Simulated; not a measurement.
**KZr5Cu: one candidate structure**

Aim: relax KZr5Cu from this start, ZnPd5Se type (P4/mmm, No. 123), and see where it ends.

Method: DFT PBE, scalar-relativistic, plane waves, PAW.

### 1 The structure to begin with

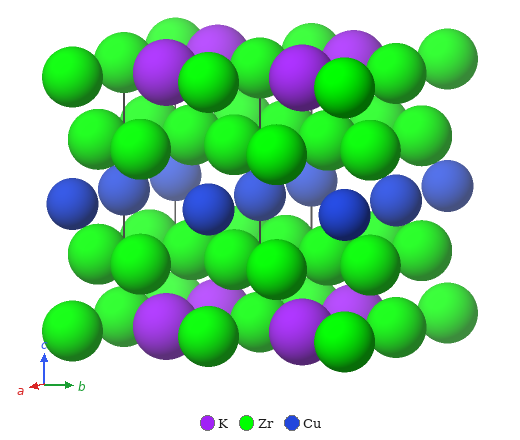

The starting structure, seen slightly off an axis (potassium purple, zirconium green, copper blue). 2×2×1 cells are drawn. Atoms on the faces are drawn again on the opposite ones.

Structure file:

```
K Zr Cu
1.0
     4.17624    0.00000    0.00000
     0.00000    4.17624    0.00000
     0.00000    0.00000    7.33495
K Zr Cu
1 5 1
Direct
  0.50000 0.50000 0.00000
  0.50000 0.00000 0.72620
  0.00000 0.50000 0.72620
  0.50000 0.00000 0.27380
  0.00000 0.50000 0.27380
  0.00000 0.00000 0.00000
  0.00000 0.00000 0.50000
```

### 2 Quick check of gap, pressure and forces

The input, input.yaml:

```yaml
crystal:
  lattice:
    - [4.1762412289, 0.0, 0.0]
    - [0.0, 4.1762412289, 0.0]
    - [0.0, 0.0, 7.3349480729]
  atoms:
    - { symbol: K, position: [0.5, 0.5, 0.0] }
    - { symbol: Zr, position: [0.5, 0.0, 0.7262] }
    - { symbol: Zr, position: [0.0, 0.5, 0.7262] }
    - { symbol: Zr, position: [0.5, 0.0, 0.2738] }
    - { symbol: Zr, position: [0.0, 0.5, 0.2738] }
    - { symbol: Zr, position: [0.0, 0.0, 0.0] }
    - { symbol: Cu, position: [0.0, 0.0, 0.5] }
basis:
  ecutwfc: 420
kpoints:
  mp_grid: { grid: [4, 4, 4] }
hamiltonian:
  xc: pbe
scf:
  occupations: { method: gaussian, width: 0.1 }
  lower_state_search: "off"
output:
  forces: true
  stress: true
  eigenvalues: true
```

On the command line:

```bash
$ dft run input.yaml --threads 1 --pin off --max-ram 2560MiB --backend cpu --events-out ev --progress --plain --runs-dir out
```

Standard output, shortened:

```text
Warning: RAYON_NUM_THREADS=1 ignored (pool sized by the plan → 1); use --threads N
[...]
Pseudopotentials: kind: paw
Pseudopotential: K, paw, valence charge 9, recommended cutoff 420 eV (normal), K.paw
Pseudopotential: Zr, paw, valence charge 12, recommended cutoff 420 eV (normal), Zr.paw
Pseudopotential: Cu, paw, valence charge 19, recommended cutoff 420 eV (normal), Cu.paw
Functional definition: PBE
[...]
Crystal: 7 atoms, lattice volume = 127.929 Å³
Basis set: ecut = 420 eV, 2481 PW (Γ), exchange–correlation on 60×60×100 points (8 copies of the dense FFT grid, shifted against one another)
Bands: 53, of which v1, the nominal top of the filled ones, is band 44 counted from 1 (43 counted from 0)
Symmetry: 16 space group operations
[...]
Free energy (F): -29074.179761 eV
[...]
E sigma→0 (E₀):  -29074.166781 eV
Entropy (-TS):   -0.025960 eV (-3.709 meV/atom)
Fermi energy:    16.130975 eV
[...]
--- Forces (eV/Å), atoms counted from 1 ---
  atom   1  K     -0.00000000    -0.00000000    -0.00000000
  atom   2  Zr     0.00000000     0.00000000    -1.69575636
  atom   3  Zr     0.00000000     0.00000000    -1.69575636
  atom   4  Zr    -0.00000000     0.00000000     1.69575636
  atom   5  Zr    -0.00000000     0.00000000     1.69575636
  atom   6  Zr    -0.00000000     0.00000000     0.00000000
  atom   7  Cu     0.00000000     0.00000000     0.00000000
[...]
--- Stress (GPa, compression-positive) ---
       28.467746      -0.000000      -0.000000
       -0.000000      28.467746       0.000000
       -0.000000       0.000000      25.473808
  P = ⅓ Tr σ = 27.4698 GPa (274.698 kbar)
--- Band table (eV; the first three rows and the last of 18) ---
[...]
```

It took 7.3 s on 1 thread of Arm Neoverse V2, shared host; peak memory 0.43 GiB.

Read-out: pressure 27.5 GPa, largest force 1.70 eV/Å, gap on this mesh none (metal). With stress or forces this large, a rough relaxation on a coarse mesh goes ahead of the careful one.

(Part 1 of 3 ends here.)
